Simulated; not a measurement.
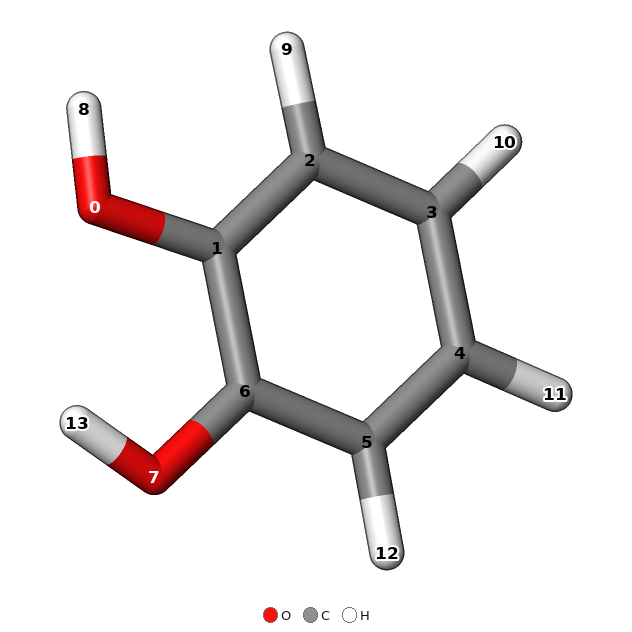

The structure as it stands in the input. Atoms are numbered from 0, in the order of the input.

Input:

```yaml
crystal:
  periodic: [false, false, false]
  atoms:
    - {symbol: O, position_ang: [0.552260, -1.260614, 1.876071]}
    - {symbol: C, position_ang: [0.340875, -0.482509, 0.773173]}
    - {symbol: C, position_ang: [1.310081, 0.297862, 0.172576]}
    - {symbol: C, position_ang: [0.994160, 1.055620, -0.948392]}
    - {symbol: C, position_ang: [-0.292627, 1.024559, -1.458838]}
    - {symbol: C, position_ang: [-1.266610, 0.240448, -0.855592]}
    - {symbol: C, position_ang: [-0.957631, -0.515777, 0.260728]}
    - {symbol: O, position_ang: [-1.905354, -1.279935, 0.849489]}
    - {symbol: H, position_ang: [1.464888, -1.178870, 2.162726]}
    - {symbol: H, position_ang: [2.315973, 0.313558, 0.582330]}
    - {symbol: H, position_ang: [1.756950, 1.666010, -1.415782]}
    - {symbol: H, position_ang: [-0.546157, 1.612737, -2.332485]}
    - {symbol: H, position_ang: [-2.278882, 0.203162, -1.240132]}
    - {symbol: H, position_ang: [-1.500823, -1.725448, 1.602930]}
basis:
  gaussian: {orbitals: "6-31G*"}
hamiltonian: {xc: {name: revPBE}, dispersion: d4}
md: {timestep: 0.5 fs, n_steps: 50, ensemble: nvt_nose_hoover, temperature: 1000, initial_velocities: maxwell_boltzmann, seed: 228}
```

It was started with:

```sh
dft run in.yaml --threads 2 --pin off --events-out ev --progress --plain --max-ram 22528MiB --backend cpu
```

Output (its end):

```
mean field -10409.55706037 eV, -382.5441661174 hartree, gradient 2.6e-5 eV, S^2 0.000000; 1 other end points of the search recorded, 0 dependent functions left out
the calculation of the forces begins
reference -10409.55709356 eV, -382.5441673370 hartree; 29, 29 occupied and 103, 103 virtual orbitals, 1512 factors
md step    50: t =    25.00 fs  T =   522.8 K  F+E_penalty+E_count = -10410.74975209 eV  E_kin = 0.810975 eV  conserved = -10409.95848150 eV  (53 SCF iters, 3 dispersion substeps)
Total energy: -10410.74978528 eV, -382.5879979494 hartree
Atom 0 at     0.616061    -1.300282     1.965111 Å, force    -0.842214     0.080893    -1.104599 eV/Å
Atom 1 at     0.382120    -0.470343     0.867865 Å, force    -1.272404     0.034627    -2.299094 eV/Å
Atom 2 at     1.348112     0.255086     0.087562 Å, force    -0.567295    -0.130461     1.184859 eV/Å
Atom 3 at     1.037170     1.068594    -1.017259 Å, force    -0.427220     0.613033    -0.363869 eV/Å
Atom 4 at    -0.330180     1.140289    -1.449191 Å, force     0.123045    -1.142217    -0.393830 eV/Å
Atom 5 at    -1.283317     0.237085    -0.895087 Å, force    -1.596211     0.411573     0.243236 eV/Å
Atom 6 at    -0.936418    -0.530513     0.281807 Å, force    -1.160867    -0.315232     0.185556 eV/Å
Atom 7 at    -1.991780    -1.336502     0.800067 Å, force     0.691437     0.949905    -1.129929 eV/Å
Atom 8 at     1.251522    -0.835029     2.497654 Å, force     1.100290     0.493595     0.936462 eV/Å
Atom 9 at     2.347892     0.281807     0.485775 Å, force     0.810264    -0.090155     0.114288 eV/Å
Atom 10 at     1.871144     1.671760    -1.514544 Å, force    -1.155194    -0.720083     0.608882 eV/Å
Atom 11 at    -0.660620     1.723431    -2.334782 Å, force     0.414068    -0.085215     0.461331 eV/Å
Atom 12 at    -2.451511     0.237616    -1.313196 Å, force     3.135195    -0.168545     1.256943 eV/Å
Atom 13 at    -1.850716    -1.614169     1.719625 Å, force     0.747105     0.068284     0.299765 eV/Å
Dipole moment:     0.306048     0.185196     0.373707 e Å
```

The calculation finished and met its thresholds.

Cost: the run behind this (14 atoms in its input) needed 2.7 min on 2 threads of AMD EPYC 7R13. The host was shared, and the program was a development build.
